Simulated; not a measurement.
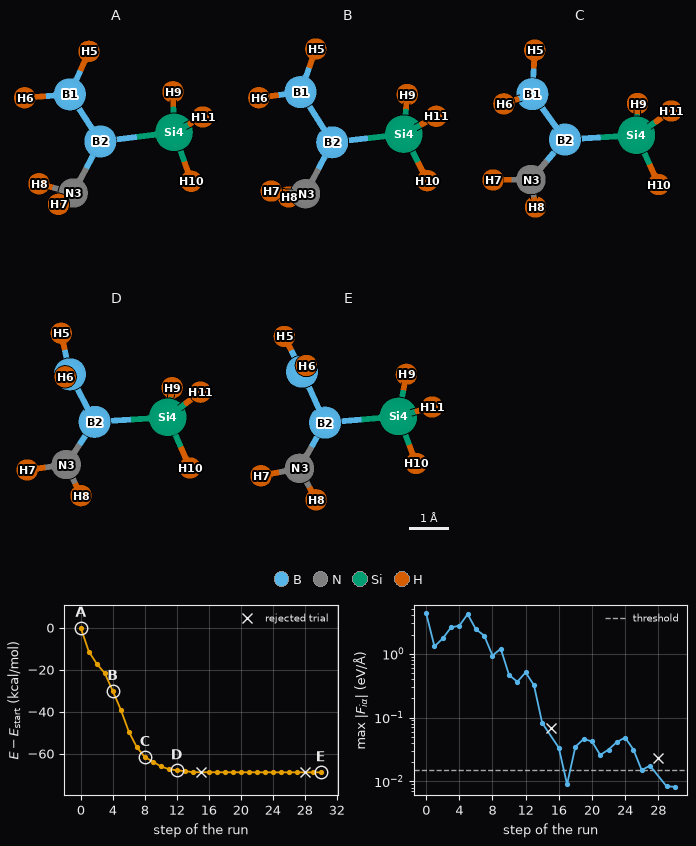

Frames of a relaxation of B2SiNH7, marked on the history of the run. The picture is a ball-and-stick view, seen at a tilt.

The run was meant to prepare an end point of a later path (torsion) calculation, from a guessed geometry; whether the relaxed structure still is that end point isn't judged here.

Computed with RKS PBE0-D4/STO-3G. Set-up: no spin polarisation; force threshold 0.015 eV/Å; at most 40 steps.

Describe the path.

The energy falls by 68.9 kcal/mol in 28 accepted moves (30 points after the start). The largest force component goes from 4.3 to 0.0082 eV/Å. The line search rejected the trial steps at points 15, 28 of the run, counted from 0. The forces were under the threshold at step 17 (counted from 0), but the run went on from there. H6 moves most after the best rigid fit: 1.63 Å. Largest moves by element: H 1.63 Å, N 0.25 Å, B 0.20 Å, Si 0.20 Å. Near-neighbour distances that change, for instance: B2–N3 1.512 → 1.382 Å, N3–H8 1.110 → 1.038 Å, B1–H6 1.226 → 1.176 Å, Si4–H11 1.396 → 1.445 Å. Bond angles that change, for instance: B2–N3–H8 104.4° → 124.6°, B2–N3–H7 108.5° → 124.4°, B1–B2–N3 119.5° → 127.7°. Among other motions, groups turn about B1–B2 by about 90°. The run took 73 s on 1 thread of Intel(R) Xeon(R) Processor @ 2.70GHz, with other jobs on the host, peak memory 0.13 GiB. From step 0 to 4: H atoms move most (0.63 Å), energy −30.1 kcal/mol. From step 4 to 8: H6 moves most (0.65 Å), energy −31.5 kcal/mol. From step 8 to 12: H6 moves most (0.77 Å), energy −6.34 kcal/mol. From step 12 to 30: H9 moves most (0.50 Å), energy −0.95 kcal/mol.

| step | E − E(0), kcal/mol | largest force component, eV/Å | note |
| --- | --- | --- | --- |
| 0 | 0.00 | 4.2954 |  |
| 1 | -11.30 | 1.3034 |  |
| 2 | -17.14 | 1.7416 |  |
| 3 | -21.64 | 2.5947 |  |
| 4 | -30.10 | 2.7555 |  |
| 5 | -39.01 | 4.1738 |  |
| 6 | -49.44 | 2.4230 |  |
| 7 | -56.84 | 1.9282 |  |
| 8 | -61.57 | 0.9397 |  |
| 9 | -63.72 | 1.2003 |  |
| 10 | -66.02 | 0.4637 |  |
| 11 | -67.32 | 0.3649 |  |
| 12 | -67.91 | 0.5114 |  |
| 13 | -68.26 | 0.3226 |  |
| 14 | -68.79 | 0.0821 |  |
| 15 | -68.76 | 0.0682 | rejected |
| 16 | -68.80 | 0.0336 |  |
| 17 | -68.81 | 0.0090 |  |
| 18 | -68.82 | 0.0348 |  |
| 19 | -68.82 | 0.0461 |  |
| 21 | -68.83 | 0.0259 |  |
| 22 | -68.84 | 0.0314 |  |
| 23 | -68.84 | 0.0414 |  |
| 24 | -68.84 | 0.0485 |  |
| 25 | -68.85 | 0.0315 |  |
| 26 | -68.85 | 0.0150 |  |
| 27 | -68.85 | 0.0176 |  |
| 28 | -68.85 | 0.0229 | rejected |
| 29 | -68.85 | 0.0084 |  |
| 30 | -68.85 | 0.0082 |  |

Limits of the set-up: STO-3G is a minimal basis, so the numbers are rough.
